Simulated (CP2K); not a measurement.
# AM1 run of CH3FOS (SMILES O=[SH]CF)

Aim: the energy change on altering one bond length of CH3FOS at AM1, from 2 runs. The job is set up through an ASE script.

The calculation is run with CP2K 2026.2.

2 further runs of the same task are left out: 2 set aside as unsound or not needed.

## (1) Starting point

CH3FOS has 7 atoms, charge 0, and is taken as a singlet. SMILES: `O=[SH]CF`. The shape is that of a GFN2-xTB optimisation. This is one conformer, not always the lowest.

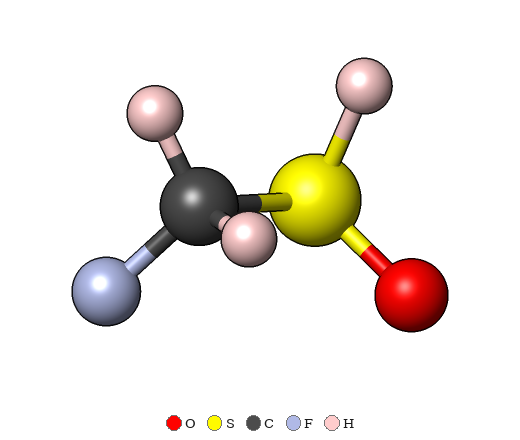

Viewed from a chosen angle; oxygen red, sulfur yellow, carbon dark grey, fluorine light blue, hydrogen pink.

## (2) Energy and gradient at AM1

The input, calc.py:

```python
import numpy as np
from ase import Atoms
from ase.calculators.cp2k import CP2K

atoms = Atoms(['O', 'S', 'C', 'F', 'H', 'H', 'H'],
              positions=[(-1.695160, -0.503800, -1.016040),
                         (-1.156090, 0.355800, 0.022880),
                         (0.623450, -0.196970, 0.316460),
                         (0.628630, -1.156330, 1.278890),
                         (-0.634220, 1.482230, -0.676970),
                         (1.021130, -0.628730, -0.604340),
                         (1.212260, 0.647790, 0.679130)])
atoms.set_cell([18.9, 18.6, 18.3])
atoms.center()
cp2k_input = """
&FORCE_EVAL
    METHOD QUICKSTEP
    &DFT
        &QS
            METHOD AM1
            EPS_DEFAULT 1.0E-10
            &SE
                &COULOMB
                    CUTOFF [angstrom] 50
                    RC_RANGE [angstrom] 0
                &END COULOMB
                &EXCHANGE
                    CUTOFF [angstrom] 50
                    RC_RANGE [angstrom] 0
                &END EXCHANGE
            &END SE
        &END QS
        &POISSON
            PERIODIC NONE
            POISSON_SOLVER ANALYTIC
        &END POISSON
        &SCF
            SCF_GUESS ATOMIC
            EPS_SCF 1.0E-07
            MAX_SCF 40
            &OT
                MINIMIZER CG
                PRECONDITIONER FULL_SINGLE_INVERSE
            &END OT
            &OUTER_SCF
                EPS_SCF 1.0E-07
                MAX_SCF 10
            &END OUTER_SCF
        &END SCF
        &PRINT
            &MOMENTS
                PERIODIC F
                REFERENCE COM
                MAX_MOMENT 1
            &END MOMENTS
            &MO_CUBES
                NLUMO 3
                NHOMO -1
                WRITE_CUBE F
            &END MO_CUBES
            &HIRSHFELD OFF
            &END HIRSHFELD
        &END PRINT
    &END DFT
    &SUBSYS
    &END SUBSYS
&END FORCE_EVAL
"""
calc = CP2K(command="cp2k.psmp -s", label="run", inp=cp2k_input, basis_set=None, basis_set_file=None, potential_file=None, pseudo_potential=None, xc=None, cutoff=None, max_scf=None, charge=None, uks=False,
            force_eval_method=None, print_level="LOW", poisson_solver=None, stress_tensor=False)
atoms.calc = calc
print("E / eV:", round(atoms.get_potential_energy(), 6))
forces = atoms.get_forces()
print(np.array2string(forces, precision=5, suppress_small=True))
print("largest force / (eV/A): %.4f" % np.linalg.norm(forces, axis=1).max())
```

Run with:

```sh
OMP_NUM_THREADS=1 python calc.py
```

What it wrote:

```text
E / eV: -1168.546548
[[-0.28153 -0.64709 -0.79487]
 [ 1.77073  1.78305  0.20414]
 [-1.76942  0.14501 -0.17811]
 [ 0.09454 -1.06984  1.0746 ]
 [-0.71984 -0.94532  0.56963]
 [ 0.44068 -0.13151 -0.89343]
 [ 0.46485  0.86572  0.01804]]
largest force / (eV/A): 2.5212
```

run.out:

```text
CP2K| version string:                                       CP2K version 2026.2
 CP2K| Input file name                                                   run.inp

[... 11 lines left out ...]
 GLOBAL| CPU model name           Intel(R) Xeon(R) Platinum 8259CL CPU @ 2.50GHz
[... 13 lines left out ...]
 *** WARNING in qs_kind_types.F:2264 :: Information provided in the input ***
[... 88 lines left out ...]
  Heat of formation [kcal/mol]:                               -68.01353674862322
[... 28 lines left out ...]
  Total energy [eV]:                                        -1168.54654765628857
[... 7 lines left out ...]
 SE_DIPOLE| Dipole type                                             non-periodic
[... 4 lines left out ...]
 *** WARNING in qs_scf_post_se.F:140 :: Printing of MO cube files not ***
[... 28 lines left out ...]
 -------------------------------------------------------------------------------
```

It took 3.9 s on 1 thread of Intel Xeon Platinum 8259CL at 2.50GHz (Skylake/Cascade Lake), shared host; peak memory 0.18 GiB.

## (3) The distorted shape at the same level

The input, run.py:

```python
import numpy as np
from ase import Atoms
from ase.calculators.cp2k import CP2K

atoms = Atoms(['O', 'S', 'C', 'F', 'H', 'H', 'H'],
              positions=[(-1.802962, -0.675702, -1.223802),
                         (-1.156090, 0.355800, 0.022880),
                         (0.623450, -0.196970, 0.316460),
                         (0.628630, -1.156330, 1.278890),
                         (-0.634220, 1.482230, -0.676970),
                         (1.021130, -0.628730, -0.604340),
                         (1.212260, 0.647790, 0.679130)])
atoms.set_cell([19.0, 18.6, 18.5])
atoms.center()
cp2k_input = """
&FORCE_EVAL
 METHOD Quickstep
 &DFT
  &QS
   METHOD AM1
   EPS_DEFAULT 1.0E-10
   &SE
    &COULOMB
     CUTOFF [angstrom] 50
     RC_RANGE [angstrom] 0
    &END COULOMB
    &EXCHANGE
     CUTOFF [angstrom] 50
     RC_RANGE [angstrom] 0
    &END EXCHANGE
   &END SE
  &END QS
  &POISSON
   PERIODIC NONE
   POISSON_SOLVER ANALYTIC
  &END POISSON
  &SCF
   SCF_GUESS ATOMIC
   EPS_SCF 1.0E-07
   MAX_SCF 40
   &OT
    MINIMIZER CG
    PRECONDITIONER FULL_SINGLE_INVERSE
   &END OT
   &OUTER_SCF
    EPS_SCF 1.0E-07
    MAX_SCF 10
   &END OUTER_SCF
  &END SCF
  &PRINT
   &MOMENTS
    PERIODIC F
    REFERENCE COM
    MAX_MOMENT 1
   &END MOMENTS
   &MO_CUBES
    NLUMO 3
    NHOMO -1
    WRITE_CUBE F
   &END MO_CUBES
   &HIRSHFELD OFF
   &END HIRSHFELD
  &END PRINT
 &END DFT
 &SUBSYS
 &END SUBSYS
&END FORCE_EVAL
"""
calc = CP2K(command="cp2k.psmp -s", label="qs", inp=cp2k_input, basis_set=None, basis_set_file=None, potential_file=None, pseudo_potential=None, xc=None, cutoff=None, max_scf=None, charge=None, uks=False,
            force_eval_method=None, print_level="LOW", poisson_solver=None, stress_tensor=False)
atoms.calc = calc
e = atoms.get_potential_energy()
f = atoms.get_forces()
print(f"energy = {e:.6f} eV")
print("forces (eV/angstrom):")
for s, v in zip(atoms.get_chemical_symbols(), f):
    print(f"{s:2s} {v[0]:10.5f} {v[1]:10.5f} {v[2]:10.5f}")
```

Run with:

```sh
OMP_NUM_THREADS=1 python run.py
```

What it wrote:

```text
energy = -1167.775367 eV
forces (eV/angstrom):
O     2.42156    3.36997    3.79127
S    -0.70933   -1.90745   -4.02177
C    -1.67666   -0.26781   -0.08402
F     0.07918   -0.87894    0.89419
H    -0.87016   -1.09188    0.31866
H     0.37381   -0.15352   -0.94506
H     0.38160    0.92963    0.04672
```

qs.out:

```text
CP2K| version string:                                       CP2K version 2026.2
 CP2K| Input file name                                                    qs.inp

[... 11 lines left out ...]
 GLOBAL| CPU model name           Intel(R) Xeon(R) Platinum 8259CL CPU @ 2.50GHz
[... 13 lines left out ...]
 *** WARNING in qs_kind_types.F:2264 :: Information provided in the input ***
[... 88 lines left out ...]
  Heat of formation [kcal/mol]:                               -50.22896677751826
[... 28 lines left out ...]
  Total energy [eV]:                                        -1167.77536697419259
[... 7 lines left out ...]
 SE_DIPOLE| Dipole type                                             non-periodic
[... 4 lines left out ...]
 *** WARNING in qs_scf_post_se.F:140 :: Printing of MO cube files not ***
[... 28 lines left out ...]
 -------------------------------------------------------------------------------
```

Run time: 4.5 s. Hardware: 1 thread of Intel Xeon Platinum 8259CL at 2.50GHz (Skylake/Cascade Lake), shared host; peak memory 0.19 GiB.

## (4) What came out

Level: AM1.

| quantity | value |
| --- | --- |
| first shape: total energy | -42.94330 Eh |
| first shape: dipole moment | 3.53 D |
| first shape: heat of formation | -68.0 kcal/mol |
| distorted shape: total energy | -42.91496 Eh |
| distorted shape: dipole moment | 4.83 D |
| distorted shape: heat of formation | -50.2 kcal/mol |
| energy change with the O1–S2 bond stretched from 1.452 to 1.743 Å | 0.771 eV |

With the O1–S2 bond stretched from 1.452 to 1.743 Å the energy rises by 0.77 eV (74.4 kJ/mol). The first shape isn't relaxed at this level, so the change isn't measured from a minimum.
